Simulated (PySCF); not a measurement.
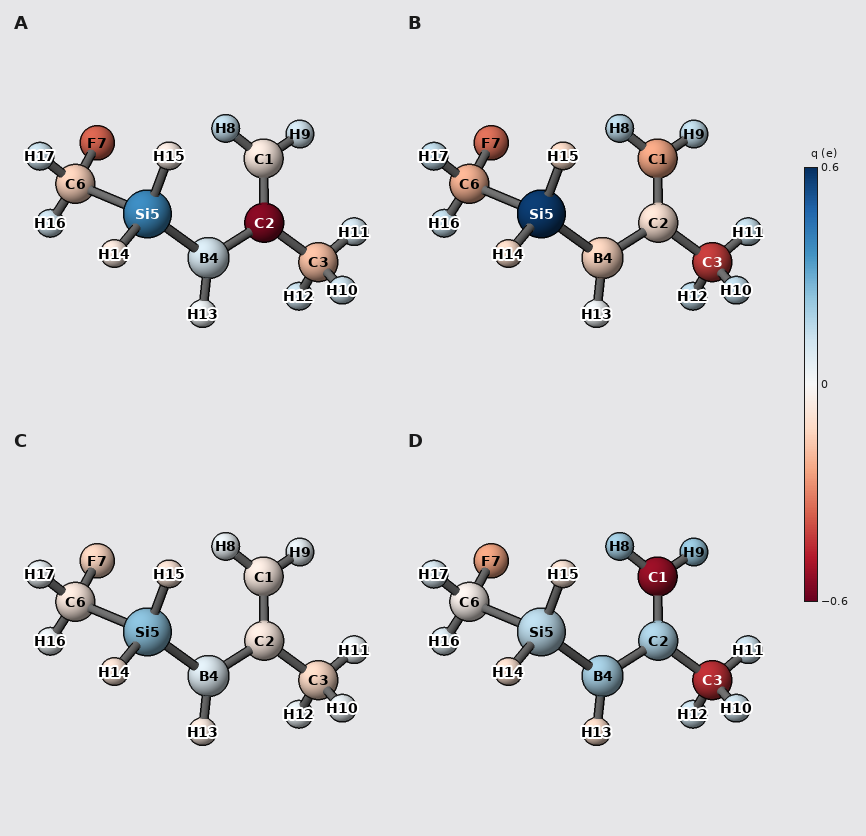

Atomic charges of one calculation by 4 schemes, on one colour scale. The geometry was computed by an optimisation with GFN2-xTB. No frequency run is at hand to confirm it as a minimum. Computed with PBE0/pcSseg-1 (PySCF 2.14.0).

> The schemes are ESP-fitted, Hirshfeld, IAO, Mulliken. Which panel shows which?

A Mulliken, B IAO, C Hirshfeld, D ESP-fitted.

List the charges (e), one line for each set of equivalent atoms.

```csv
atom,Mulliken,IAO,Hirshfeld,ESP-fitted
C1,−0.06,−0.23,−0.05,−0.52
C2,−0.55,−0.09,−0.06,0.18
C3,−0.18,−0.42,−0.12,−0.44
B4,0.10,−0.13,0.08,0.20
Si5,0.38,0.57,0.25,0.16
C6,−0.14,−0.21,−0.06,−0.03
F7,−0.35,−0.33,−0.13,−0.24
H8,0.15,0.16,0.04,0.20
H9,0.12,0.15,0.05,0.22
H10,0.12,0.15,0.04,0.12
H11,0.11,0.14,0.04,0.13
H12,0.13,0.15,0.05,0.13
H13,0.03,0.03,−0.06,−0.11
H14,−0.06,−0.11,−0.08,−0.10
H15,−0.05,−0.11,−0.08,−0.08
H16,0.13,0.14,0.04,0.08
H17,0.13,0.15,0.04,0.10
```

The geometry is semi-empirical. Around B, Si such bond lengths and angles can be off by a tenth of an ångström or more and by several degrees, and values that hang on the shape move with them.

Cost: the PBE0/pcSseg-1 NMR shielding run behind this (17 atoms in its input) took 45 s on one thread of Arm Neoverse N1, with a peak memory of 0.74 GiB. The host was shared with other jobs.
